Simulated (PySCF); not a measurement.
## C5H10F2: excited-state calculation

System: C5H10F2, SMILES CC[C@](C)(F)CF.
Method: TDDFT PBE0/def2-SVPD, vertical, gas phase, core orbitals frozen in the response (PySCF 2.14.0).

The geometry comes from this level: GFN2-xTB, normal-mode sample at 300 K. It belongs to a series of runs on one base structure; here: normal-mode sample 2 at 300 K.

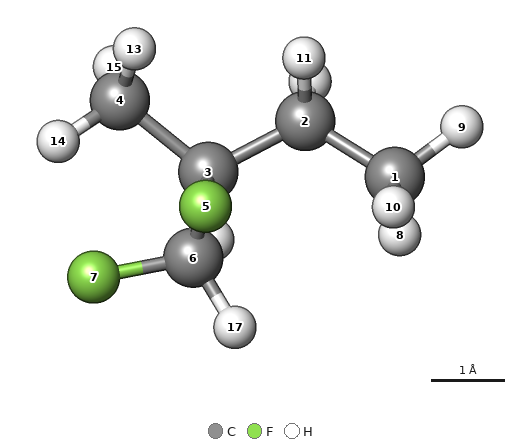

Fig. 1: The structure as given in the input (ball-and-stick view, seen at a tilt; atoms are numbered from 1 in the order of the input). Bond lengths as drawn: C–C 1.52 to 1.57 Å, C–F 1.41 to 1.44 Å and C–H 1.06 to 1.17 Å.

Results in brief:

| quantity | value |
| --- | --- |
| outcome | converged |
| total energy | −395.514934 hartree |
| HOMO | −9.01 eV |
| LUMO | 0.45 eV |
| dipole moment | 2.87 D |
| mean polarisability | 65.47 a.u. |
| lowest singlet excitation | 8.30 eV |
| hardware | 1 CPU thread, shared host |
| wall time | 43 s |
| peak memory | 0.9 GiB |

Input file:
```
{"job": {"kind": "uv", "xc": "PBE0", "basis": "def2-SVPD", "nstates": 5, "ntriplets": 2}, "charge": 0, "multiplicity": 1}
C      2.122215    -0.350034    -0.014028
C      0.883599     0.385813    -0.482996
C     -0.417598     0.112768     0.245183
C     -1.497873     1.233410     0.029899
F     -0.097169     0.340472     1.632085
C     -0.980597    -1.297238     0.099034
F     -2.270516    -1.169065     0.650769
H      1.921820    -1.372188    -0.209508
H      3.002533    -0.040737    -0.722169
H      2.367191    -0.231997     1.051992
H      1.140800     1.467565    -0.318221
H      0.714648     0.403792    -1.562888
H     -1.012435     2.181431     0.316913
H     -2.247280     1.096278     0.808997
H     -1.826149     1.182593    -1.031615
H     -1.011120    -1.630607    -0.968109
H     -0.463343    -2.177074     0.586983
```

The first line tells a small driver script what to run in PySCF; the rest is the geometry in Å.

Launch command:
```bash
OMP_NUM_THREADS=1 python <driver script> task.json out
```

Output:
```
coarse grid: 13808 points
cycle   1  E = -395.3672563878  dE =  3.706e-01  |g| = 6.710e-01  |ddm| = 5.503e+00
cycle   2  E = -395.2666448703  dE =  1.006e-01  |g| = 1.043e+00  |ddm| = 1.967e+00
cycle   3  E = -395.4551093090  dE = -1.885e-01  |g| = 9.206e-02  |ddm| = 1.095e+00
cycle   4  E = -395.4567033277  dE = -1.594e-03  |g| = 3.586e-02  |ddm| = 1.645e-01
cycle   5  E = -395.4570040108  dE = -3.007e-04  |g| = 5.325e-03  |ddm| = 5.708e-02
cycle   6  E = -395.4570084764  dE = -4.466e-06  |g| = 2.519e-03  |ddm| = 1.093e-02
final grid: 132968 points
cycle   7  E = -395.5149162130  dE = -5.721e-05  |g| = 8.768e-03  |ddm| = 1.645e-01
cycle   8  E = -395.5149017429  dE =  1.447e-05  |g| = 1.257e-02  |ddm| = 3.040e-02
cycle   9  E = -395.5149332510  dE = -3.151e-05  |g| = 1.274e-03  |ddm| = 1.508e-02
cycle  10  E = -395.5149335494  dE = -2.984e-07  |g| = 3.005e-04  |ddm| = 1.747e-03
cycle  11  E = -395.5149335678  dE = -1.837e-08  |g| = 5.567e-05  |ddm| = 5.379e-04
cycle  12  E = -395.5149335683  dE = -5.346e-10  |g| = 3.017e-05  |ddm| = 1.536e-04
```

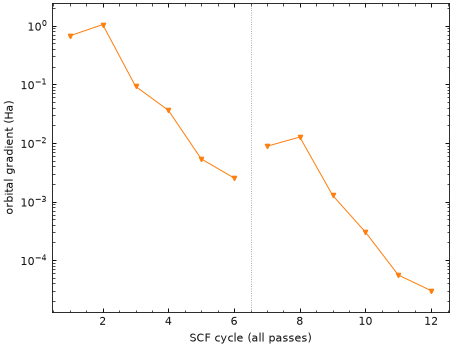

Fig. 2: Convergence of the self-consistent field: orbital gradient against the SCF cycle. The dotted line marks the change from a coarse to the final integration grid. The first 6 cycles use a coarse grid, the final grid takes over at cycle 7, and the field converges after 12 cycles in all.

```
converged SCF energy = -395.5149335683

Static polarisability (au): isotropic 65.472, principal 59.814 64.661 71.941

Singlet excitations
state   eV       nm        f      main configurations
  1   8.2952    149.5   0.00387   H->L 0.96
  2   8.5582    144.9   0.00425   H-1->L 0.95
  3   8.7666    141.4   0.03932   H->L+1 0.82
  4   8.9895    137.9   0.00774   H-2->L 0.86
  5   8.9952    137.8   0.00633   H-1->L+1 0.83

Triplet excitations (Tamm-Dancoff, eV): 8.0775 8.3201
```

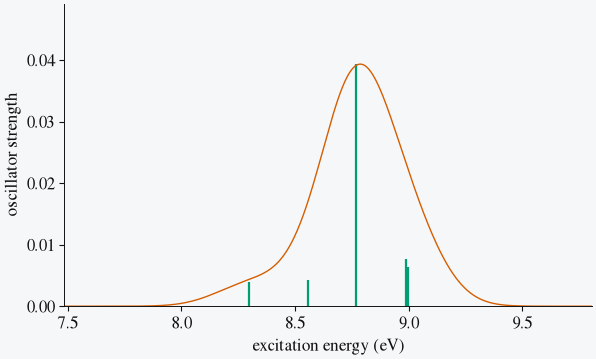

Fig. 3: Computed excitations as sticks (degenerate states added up, dark ones marked on the axis), with a Gaussian envelope of 0.35 eV full width at half maximum, scaled to the tallest. Of the 5 states the lowest lies at 8.30 eV (f = 0.004); the strongest line is at 8.77 eV, or 141 nm (f = 0.039).

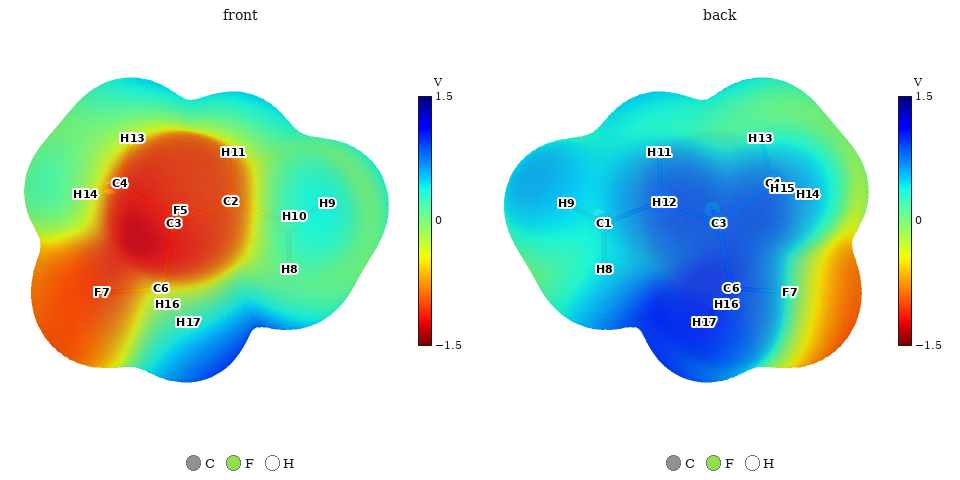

Fig. 4: The molecular electrostatic potential painted on the density surface at 0.001 e/bohr³, seen face on and from behind; red is negative and blue positive.

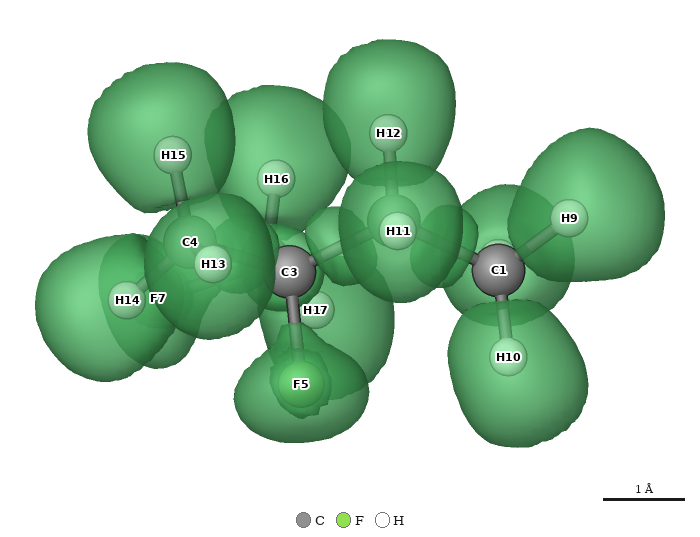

Fig. 5: Isosurface of the ELF at 0.75 (green), seen from the side. Core shells and regions of very low density are left out. Values along the shortest contacts: C–F (1.41 Å): the ELF peaks at about 0.85 between the atoms (a shared but strongly polarised pair). C–C (1.52 Å): the ELF peaks at about 0.95 between the atoms, which marks a covalent bond.

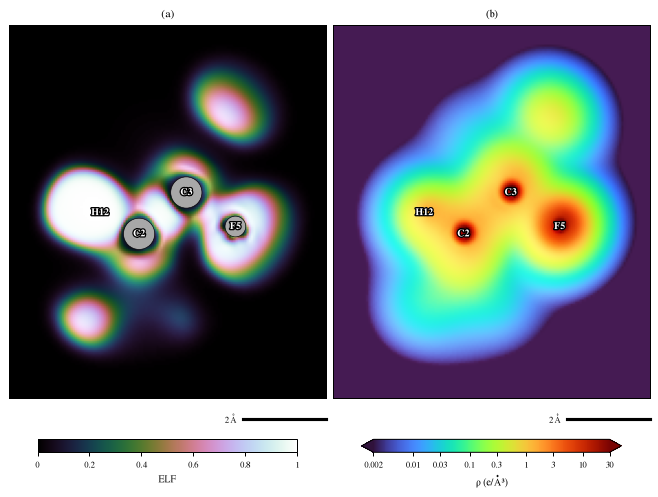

Fig. 6: (a) electron localisation function; (b) electron density on the plane of atoms C2, C3 and F5. Grey discs, where drawn, cover atomic cores. The plane passes through C, F and H nuclei.

Hardware: one thread of Arm Neoverse V1. The machine was shared with other jobs.
